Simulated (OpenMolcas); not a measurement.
## Run report: AlClF2, single-point calculation

AlClF2, computed with HF/ANO-L-MB, RHF (OpenMolcas 26.06).

The geometry comes from this level: GFN2-xTB.

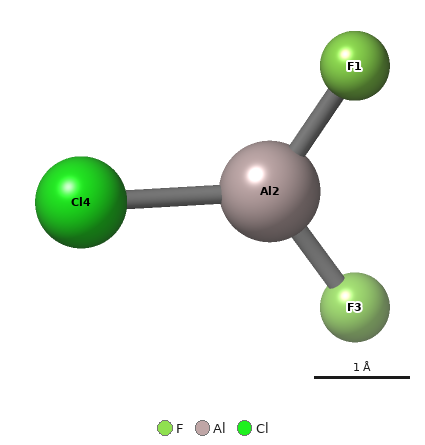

Fig. 1: The structure (ball-and-stick view, seen at an oblique angle; atoms are numbered from 1 in the order of the input). Sticks mark near contacts. Bond lengths as drawn: Al–Cl 2.01 Å and Al–F 1.64 Å.

**Input file**
```
&GATEWAY
Coord
4
angstrom
F        1.006510       0.678460       1.147330
Al       0.032630      -0.023990       0.025420
F        0.300970      -1.637440      -0.133960
Cl      -1.340120       0.982970      -1.038790
Basis
ANO-L-MB
Group
NoSym
&SEWARD
&SCF
PrOrbitals
1 1
```

Machine: 1 thread of Arm Neoverse V1, 24 GiB of memory available, shared host.

Run as:
```bash
export MOLCAS_MEM=1860
pymolcas step1.input > step1.log
```

**Log**
```
--- Start Module: gateway ---

                                              &GATEWAY

                       available to each process: 1.9 GB of memory, 1 thread

++    Symmetry information:
      ---------------------

                    Character Table for C1

                             E
                    a        1  x, y, xy, Rz, z, xz, Ry, yz, Rx, I
--

++    Basis set information:
      ----------------------

      Basis set label: F.ANO-L...2S1P.

      Electronic valence basis set:
      ------------------
      Associated Effective Charge   9.000000 au
      Associated Actual Charge      9.000000 au
      Nuclear Model: Point charge

      Shell  nPrim  nBasis  Cartesian Spherical Contaminant
         s      14       2        X
         p       9       1        X

      Basis set label: AL.ANO-L...3S2P.

      Electronic valence basis set:
      ------------------
      Associated Effective Charge  13.000000 au
      Associated Actual Charge     13.000000 au
      Nuclear Model: Point charge

      Shell  nPrim  nBasis  Cartesian Spherical Contaminant
         s      17       3        X
         p      12       2        X

      Basis set label: F.ANO-L...2S1P.

      Electronic valence basis set:
      ------------------
      Associated Effective Charge   9.000000 au
      Associated Actual Charge      9.000000 au
      Nuclear Model: Point charge

      Shell  nPrim  nBasis  Cartesian Spherical Contaminant
         s      14       2        X
         p       9       1        X

      Basis set label: CL.ANO-L...3S2P.

      Electronic valence basis set:
      ------------------
      Associated Effective Charge  17.000000 au
      Associated Actual Charge     17.000000 au
      Nuclear Model: Point charge

      Shell  nPrim  nBasis  Cartesian Spherical Contaminant
         s      17       3        X
         p      12       2        X
--

++    Molecular structure info:
      -------------------------

                    ************************************************
                    **** Cartesian Coordinates / bohr, angstrom ****
                    ************************************************

     Center  Label                x              y              z                     x              y              z
        1      F1               1.902028       1.282104       2.168139              1.006510       0.678460       1.147330
        2      AL2              0.061662      -0.045335       0.048037              0.032630      -0.023990       0.025420
        3      F3               0.568751      -3.094313      -0.253148              0.300970      -1.637440      -0.133960
        4      CL4             -2.532460       1.857544      -1.963029             -1.340120       0.982970      -1.038790

                    ***************************************
                    *    InterNuclear Distances / bohr    *
                    ***************************************

               1 F1            2 AL2           3 F3            4 CL4
    1 F1       0.000000
    2 AL2      3.105459        0.000000
    3 F3       5.176223        3.105499        0.000000
    4 CL4      6.087887        3.794048        6.087864        0.000000

                    *******************************************
                    *    InterNuclear Distances / angstrom    *
                    *******************************************

               1 F1            2 AL2           3 F3            4 CL4
    1 F1       0.000000
    2 AL2      1.643338        0.000000
    3 F3       2.739139        1.643359        0.000000
    4 CL4      3.221571        2.007724        3.221559        0.000000
--

            Nuclear Potential Energy            199.51215015 au

--- Stop Module: gateway /rc=_RC_ALL_IS_WELL_ ---

--- Start Module: seward ---

                                              &SEWARD

                       available to each process: 1.9 GB of memory, 1 thread

               SEWARD will generate:
                  Multipole Moment integrals up to order  2
                  Kinetic Energy integrals
                  Nuclear Attraction integrals (point charge)
                  One-Electron Hamiltonian integrals
                  Velocity integrals
                  Orbital angular momentum around ( -0.3997   0.2932  -0.3098 )
                  Velocity quadrupole around ( -0.3997   0.2932  -0.3098 )
                  Two-Electron Repulsion integrals

                   Integrals are discarded if absolute value <: 1.00E-14
                   Integral cutoff threshold is set to       <: 1.00E-16

            Nuclear Potential Energy            199.51215015 au

      Basis set specifications :
      Symmetry species         a
      Basis functions           28

--- Stop Module: seward /rc=_RC_ALL_IS_WELL_ ---
--- Module seward spent 1 second ---

--- Start Module: scf ---

                                                &SCF

                       available to each process: 1.9 GB of memory, 1 thread

++    Input section:
      --------------

      Header of the integral files:

      Cartesian coordinates in angstrom:
      -----------------------------------------------------
      No.  Label        X            Y            Z
      -----------------------------------------------------
       1   F1         1.00651000   0.67846000   1.14733000
       2   AL2        0.03263000  -0.02399000   0.02542000
       3   F3         0.30097000  -1.63744000  -0.13396000
       4   CL4       -1.34012000   0.98297000  -1.03879000
      -----------------------------------------------------
      Nuclear repulsion energy =  199.51215015
--

++    Orbital specifications:
      -----------------------

      Symmetry species               1
                                     a
      Frozen orbitals                0
      Occupied orbitals             24
      Secondary orbitals             4
      Deleted orbitals               0
      Total number of orbitals      28
      Number of basis functions     28
--

      Molecular charge                           0.000

++    Optimization specifications:
      ----------------------------

      SCF Algorithm: Conventional
      Minimized density differences are used
      Number of density matrices in core                 5
      Maximum number of NDDO SCF iterations            400
      Maximum number of HF SCF iterations              400
      Threshold for SCF energy change             1.00E-09
      Threshold for density matrix                1.00E-04
      Threshold for Fock matrix                   1.50E-04
      Threshold for linear dependence             1.00E-09
      Threshold at which DIIS is turned on        1.50E-01
      Maximum depth in the DIIS procedure                5
      Maximum depth in the BFGS Hessian update          30
      Threshold at which QNR/C2DIIS is turned on  7.50E-02
      Threshold for Norm(delta) (QNR/C2DIIS)      1.00E-03
      All orbitals punched on: SCFORB
--

      Input vectors read from INPORB
      Orbital file label: *Guess orbitals

++ Convergence information
                                   SCF        iterations: Energy and convergence statistics

Iter     Tot. SCF        One-elec.       Two-elec.     Energy      Max Dij or  Max Fij      DNorm      TNorm      AccCon     Time
         Energy          Energy          Energy        Change      Delta Norm                                                in Sec.
   1  -900.275059255 -1648.564483416   548.777274014   0.00E+00    1.77E-01*   5.74E-02*    9.73E+00   1.23E+02   None         0.
   2  -900.332698676 -1648.712026834   548.867178012  -5.76E-02*   4.29E-02*   1.69E-02*    1.09E+00   1.24E+02   EDIIS        0.
   3  -900.335905170 -1648.903135737   549.055080421  -3.21E-03*   1.18E-02*   6.56E-03*    2.32E-01   1.24E+02   c2DIIS       0.
   4  -900.336265062 -1648.935339205   549.086923996  -3.60E-04*   3.29E-03*   1.23E-03*    3.07E-02   1.24E+02   QNRc2DIIS    0.
   5  -900.336287435 -1648.952408942   549.103971360  -2.24E-05*   2.20E-03*   5.67E-04*    3.57E-03   1.24E+02   QNRc2DIIS    0.
   6  -900.336291943 -1648.958540298   549.110098209  -4.51E-06*   1.49E-04    6.28E-05     1.31E-03   1.24E+02   QNRc2DIIS    0.
   7  -900.336291978 -1648.958372026   549.109929901  -3.50E-08*   8.53E-05    2.09E-05     2.00E-04   1.24E+02   QNRc2DIIS    0.
   8  -900.336291984 -1648.958245419   549.109803289  -5.68E-09*   5.80E-06    1.30E-06     3.32E-05   1.24E+02   QNRc2DIIS    0.
   9  -900.336291984 -1648.958236092   549.109793962  -3.12E-11    3.82E-07    1.96E-07     6.00E-04   1.24E+02   QNRc2DIIS    0.

       Convergence after   9 Iterations
--

 *****************************************************************************************************************************
 *                                             SCF/KS-DFT Program, Final results                                             *
 *                                                       Final Results                                                       *
 *****************************************************************************************************************************

::    Total SCF energy                               -900.3362919837
      One-electron energy                           -1648.9582360924
      Two-electron energy                             549.1097939623
      Nuclear repulsion energy                        199.5121501463
      Kinetic energy (interpolated)                   904.4206064640
      Virial theorem                                    0.9954840542
      Total spin, S(S+1)                                0.0000000000
      Total spin, S                                     0.0000000000
      Max non-diagonal density matrix element           0.0000004856
      Max non-diagonal Fock matrix element              0.0000000202

      All orbitals with orbital energies smaller than  E(LUMO)+0.5 are printed

++    Molecular orbitals:
      -------------------

      Title: SCF orbitals

      Molecular orbitals for symmetry species 1: a

          Orbital            1         2         3         4         5         6         7         8         9        10
          Energy         -104.7992  -58.7730  -26.0477  -26.0477  -10.5524   -8.0182   -8.0133   -8.0130   -5.1671   -3.4840
          Occ. No.          2.0000    2.0000    2.0000    2.0000    2.0000    2.0000    2.0000    2.0000    2.0000    2.0000

          Orbital           11        12        13        14        15        16        17        18        19        20
          Energy           -3.4813   -3.4808   -1.5381   -1.5230   -1.1471   -0.6827   -0.6250   -0.6211   -0.6154   -0.5899
          Occ. No.          2.0000    2.0000    2.0000    2.0000    2.0000    2.0000    2.0000    2.0000    2.0000    2.0000

          Orbital           21        22        23        24        25        26        27        28
          Energy           -0.5860   -0.5454   -0.5111   -0.5070    0.0465    0.0930    0.2149    0.2433
          Occ. No.          2.0000    2.0000    2.0000    2.0000    0.0000    0.0000    0.0000    0.0000

--

++    Molecular charges:
      ------------------

      Mulliken charges per centre and basis function type
      ---------------------------------------------------

                F1      AL2     F3      CL4
      1s       2.0001  2.0000  2.0001  2.0000
      2s       1.9550  1.9997  1.9550  2.0002
      2px      1.8983  1.9997  1.9389  2.0000
      2pz      1.8873  1.9997  1.9445  2.0000
      2py      1.9442  1.9996  1.8464  2.0000
      3s       0.0000  0.4521  0.0000  1.9609
      3px      0.0000  0.2230  0.0000  1.8203
      3pz      0.0000  0.2158  0.0000  1.8666
      3py      0.0000  0.2023  0.0000  1.8903
      Total    9.6849 11.0920  9.6849 17.5383

      N-E     -0.6849  1.9080 -0.6849 -0.5383

      Total electronic charge=   48.000000

      Total            charge=   -0.000000
--

++    Static properties:
      ------------------

      LoProp Charges per center

                   F1       AL2      F3       CL4
      Nuclear      9.0000  13.0000   9.0000  17.0000
      Electronic  -9.5404 -11.6043  -9.5404 -17.3149

      Total       -0.5404   1.3957  -0.5404  -0.3149
--

++    Natural Bond Order analysis
      ---------------------------
      Based on LoProp computed density
      -------------------------------------------------------------------------------------
      Atom A       Atom B       Bond Order
      -------------------------------------------------------------------------------------
      NBO located      1.000 non-bonded electrons on atom F1
      NBO located      1.000 non-bonded electrons on atom F1
      NBO located      1.009 non-bonded electrons on atom F1
      NBO located      1.000 non-bonded electrons on atom AL2
      NBO located      0.988 non-bonded electrons on atom AL2
      NBO located      0.995 non-bonded electrons on atom AL2
      NBO located      0.997 non-bonded electrons on atom AL2
      NBO located      0.997 non-bonded electrons on atom AL2
      NBO located      0.977 non-bonded electrons on atom F3
      NBO located      1.000 non-bonded electrons on atom F3
      NBO located      1.002 non-bonded electrons on atom F3
      NBO located      1.014 non-bonded electrons on atom CL4
      NBO located      0.999 non-bonded electrons on atom CL4
      NBO located      1.000 non-bonded electrons on atom CL4
      NBO located      1.000 non-bonded electrons on atom CL4
      NBO located      1.000 non-bonded electrons on atom CL4
      NBO located      1.000 non-bonded electrons on atom CL4
      The remaining    7.502 electrons are to be considered as diffuse
--

++    Molecular properties:
      ---------------------

      Charge (e):
                      =   -0.0000
      Dipole Moment (debye):
      Origin of the operator (angstrom)=   -0.2115    0.1552   -0.1640
                   X= -8.6861E-02               Y=  6.3079E-02               Z= -6.5890E-02           Total=  1.2596E-01
      Quadrupole Moment (debye*angstrom):
      Origin of the operator (angstrom)=   -0.2115    0.1552   -0.1640
                  XX= -3.9498E+01              XY=  2.5627E+00              XZ= -6.8602E+00              YY= -4.3939E+01
                  YZ= -6.9856E-01              ZZ= -3.8505E+01
      In traceless form (debye*angstrom)
                  XX=  1.7235E+00              XY=  3.8440E+00              XZ= -1.0290E+01              YY= -4.9375E+00
                  YZ= -1.0478E+00              ZZ=  3.2140E+00
--

--- Stop Module: scf /rc=_RC_ALL_IS_WELL_ ---

.##################.
.# Happy landing! #.
.##################.

    Timing: Wall=1.95 User=1.61 System=0.33
```

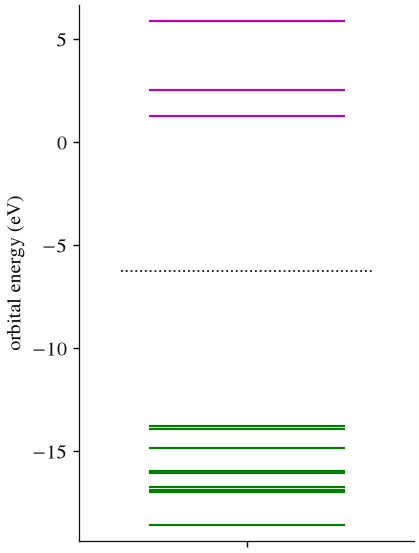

Fig. 2: Orbital energies near the frontier; the dotted line parts filled from empty levels, and levels within 0.02 eV of each other stand side by side. Highest filled −13.80 eV, lowest empty 1.27 eV, 15.07 eV apart.

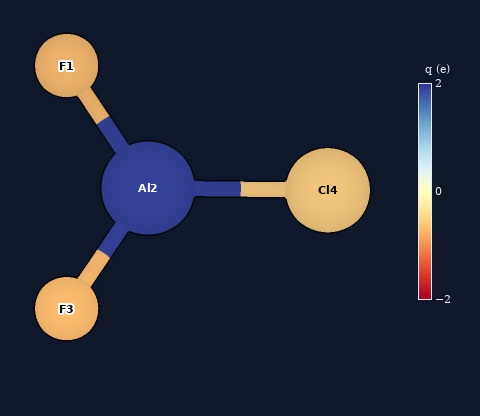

Fig. 3: Mulliken charges, as the colour of each atom (ball-and-stick view, seen at a tilt; atoms are numbered from 1 in the order of the input). By element: F −0.68, Al +1.91 and Cl −0.54 e.

**Summary**

| quantity | value |
| --- | --- |
| outcome | converged |
| total energy | −900.336292 hartree |
| basis functions | 28 |
| HOMO | −13.80 eV |
| LUMO | 1.27 eV |
| dipole moment | 0.13 debye |
| wall time | 2.2 s |
| peak memory | 0.37 GiB |
